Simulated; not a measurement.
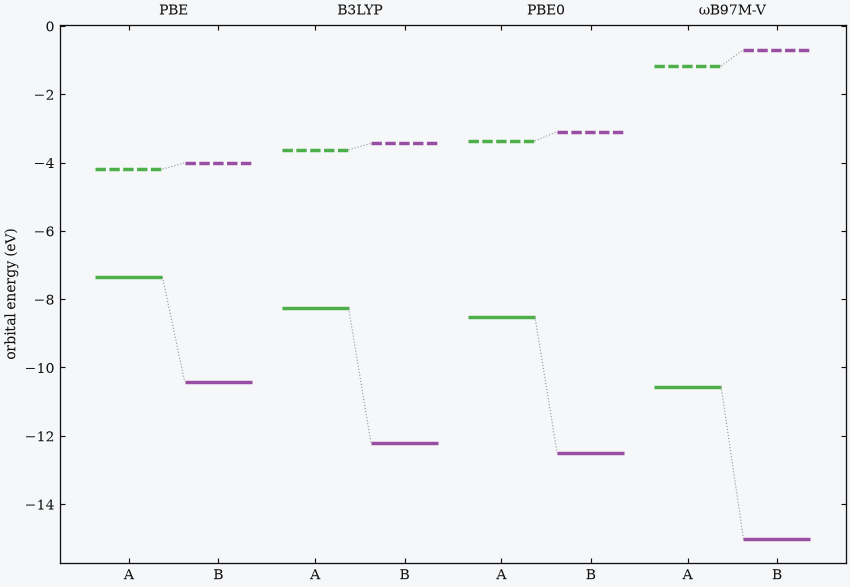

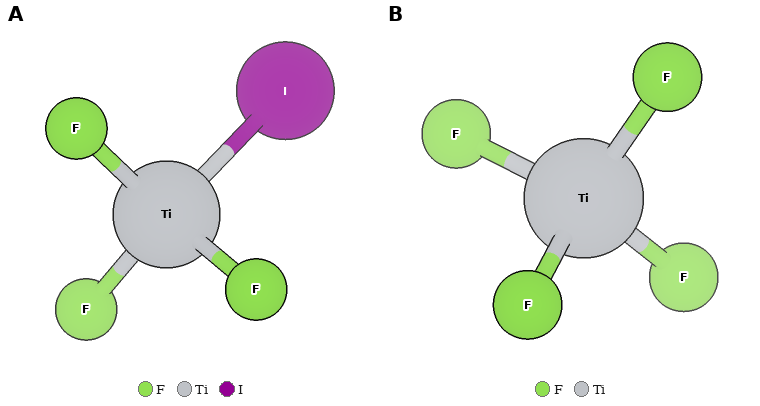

One change: A, TiIF₃ (SMILES [F][Ti]([F])([F])[I]), becomes B, TiF₄ (SMILES [F][Ti]([F])([F])[F]). I on Ti is replaced by F. HOMO (solid) and LUMO (dashed) computed in def2-TZVPP at PBE0-D4/def2-TZVP geometries, both minima by their frequencies, gas phase.

What does the change do to HOMO and LUMO?

PBE: the HOMO falls by 3.08 eV, the LUMO rises by 0.18 eV, and the separation goes from 3.16 to 6.42 eV. B3LYP: the HOMO falls by 3.95 eV, the LUMO rises by 0.19 eV, and the separation goes from 4.64 to 8.78 eV. PBE0: the HOMO falls by 4.01 eV, the LUMO rises by 0.27 eV, and the separation goes from 5.14 to 9.42 eV. ωB97M-V: the HOMO falls by 4.46 eV, the LUMO rises by 0.48 eV, and the separation goes from 9.38 to 14.32 eV.

Do the functionals agree on the effect?

They agree on the direction for both levels; the HOMO shift lies between −4.46 and −3.08 eV and the LUMO shift between 0.18 and 0.48 eV, while the separations themselves differ by up to 7.9 eV between functionals.

Caveats: core potentials past krypton; spin-orbit coupling is left out, and with I it can shift these values.
